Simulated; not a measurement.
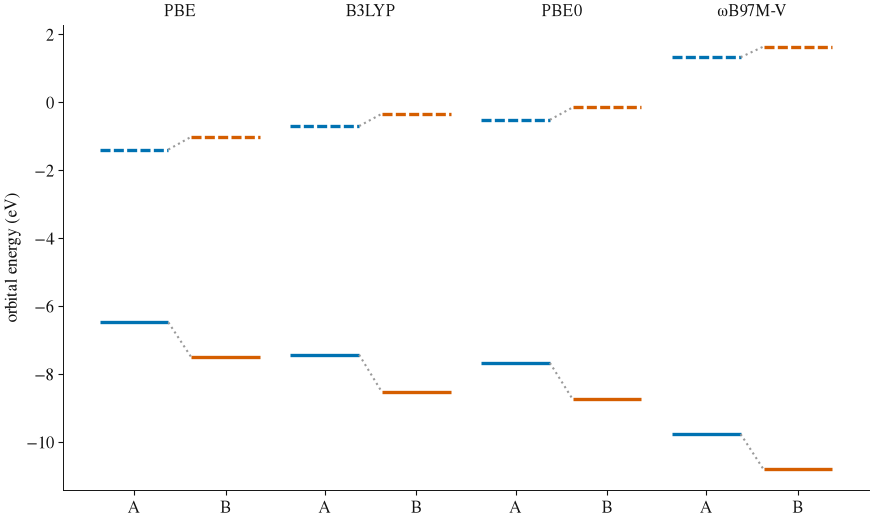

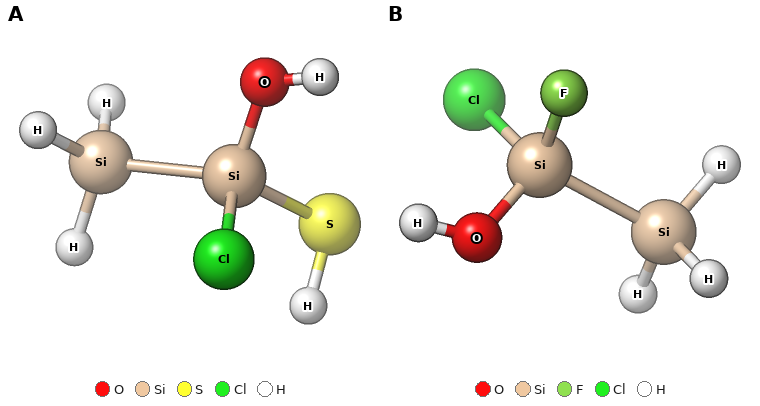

One change: A, Si₂H₅SOCl (SMILES O[Si@@]([SiH3])(S)Cl), becomes B, Si₂H₄OClF (SMILES O[Si@@](F)([SiH3])Cl). SH on Si is replaced by F. HOMO (solid) and LUMO (dashed) computed in def2-TZVPP at PBE0-D4/def2-TZVP geometries, both minima by their frequencies, gas phase. Empty levels above zero depend strongly on the basis.

What does the change do to HOMO and LUMO?

PBE: the HOMO falls by 1.03 eV, the LUMO rises by 0.38 eV, and the separation goes from 5.09 to 6.49 eV. B3LYP: the HOMO falls by 1.10 eV, the LUMO rises by 0.37 eV, and the separation goes from 6.73 to 8.20 eV. PBE0: the HOMO falls by 1.08 eV, the LUMO rises by 0.37 eV, and the separation goes from 7.16 to 8.60 eV. ωB97M-V: the HOMO falls by 1.04 eV, the LUMO rises by 0.31 eV, and the separation goes from 11.09 to 12.45 eV.

Do the functionals agree on the effect?

They agree on the direction for both levels; the HOMO shift lies between −1.10 and −1.03 eV and the LUMO shift between 0.31 and 0.38 eV, while the separations themselves differ by up to 6.0 eV between functionals.
